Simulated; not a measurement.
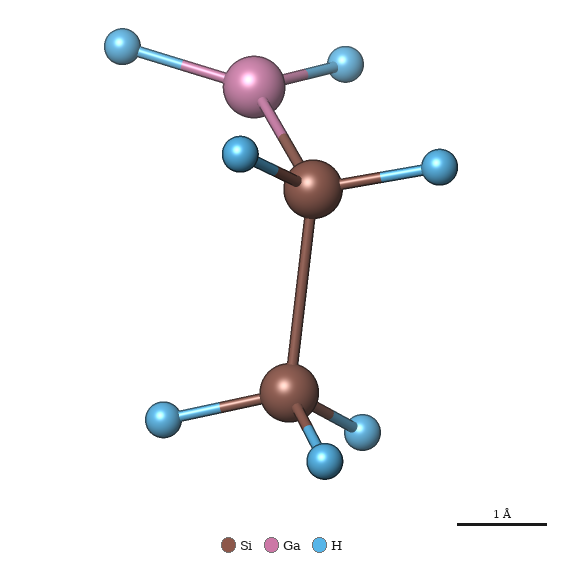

The picture shows the input geometry.

The calculation was set up as follows.

```yaml
crystal:
  periodic: [false, false, false]
  atoms:
    - {symbol: Si, position_ang: [-1.380025, 0.754116, -0.795511]}
    - {symbol: Si, position_ang: [0.045181, -0.986391, -0.143776]}
    - {symbol: Ga, position_ang: [1.816555, -0.082757, 1.209947]}
    - {symbol: H, position_ang: [-2.498699, 0.260643, -1.643067]}
    - {symbol: H, position_ang: [-0.615587, 1.773367, -1.565373]}
    - {symbol: H, position_ang: [-1.953511, 1.417645, 0.407345]}
    - {symbol: H, position_ang: [-0.768262, -1.992373, 0.597596]}
    - {symbol: H, position_ang: [0.566907, -1.637063, -1.379952]}
    - {symbol: H, position_ang: [1.654938, 0.031831, 2.769502]}
    - {symbol: H, position_ang: [3.132503, 0.460981, 0.543290]}
basis:
  gaussian: {orbitals: def2-SVP}
hamiltonian: {xc: {name: revPBE}}
md: {timestep: 2 fs, n_steps: 50, ensemble: nve, temperature: 500, initial_velocities: maxwell_boltzmann, seed: 986}
```

Command:

```sh
dft run in.yaml --threads 2 --pin off --events-out ev --progress --plain --max-ram 4352MiB
```

What the program printed (its end):

```
mean field -68227.42573922 eV, -2507.3116497063 hartree, gradient 1.0e-5 eV, S^2 0.000000; 1 other end points of the search recorded, 0 dependent functions left out
the calculation of the forces begins
reference -68227.42579351 eV, -2507.3116517012 hartree; 33, 33 occupied and 70, 70 virtual orbitals, 1153 factors
md step    50: t =   100.00 fs  T =   176.5 K  F+E_penalty+E_count = -68227.42573922 eV  E_kin = 0.182465 eV  conserved = -68227.24327389 eV  (25 SCF iters)
Total energy: -68227.42579351 eV, -2507.3116517012 hartree
Atom 0 at    -1.218518     0.802389    -0.724156 Å, force     0.374280     0.882548    -0.285782 eV/Å
Atom 1 at     0.034404    -1.137224    -0.083660 Å, force    -0.014258     0.054757    -1.041587 eV/Å
Atom 2 at     1.756236    -0.050081     1.160402 Å, force     0.334036     1.085124    -0.304610 eV/Å
Atom 3 at    -2.025518     0.292510    -1.897083 Å, force    -0.085042     0.311989    -0.000863 eV/Å
Atom 4 at    -0.314936     2.057646    -1.131441 Å, force    -0.541431    -1.180063     0.106924 eV/Å
Atom 5 at    -2.120419     1.442899     0.308119 Å, force    -0.061784    -0.300169     0.035372 eV/Å
Atom 6 at    -0.830313    -2.177946     0.565746 Å, force    -0.061203    -0.021687     0.145743 eV/Å
Atom 7 at     0.387022    -1.694429    -1.501005 Å, force     0.011670     0.272209     0.723119 eV/Å
Atom 8 at     2.209267    -0.481772     2.597957 Å, force     0.170632    -0.046980     0.242426 eV/Å
Atom 9 at     2.185751     1.473465     0.550995 Å, force    -0.126899    -1.057728     0.379259 eV/Å
Dipole moment:     0.084627    -0.148135     0.061019 e Å
```

The run converged.

Timing: the calculation behind this (10 atoms in its input) took 81 s of wall time on 2 threads of Arm Neoverse V2. The host was shared, and the program was a development build.
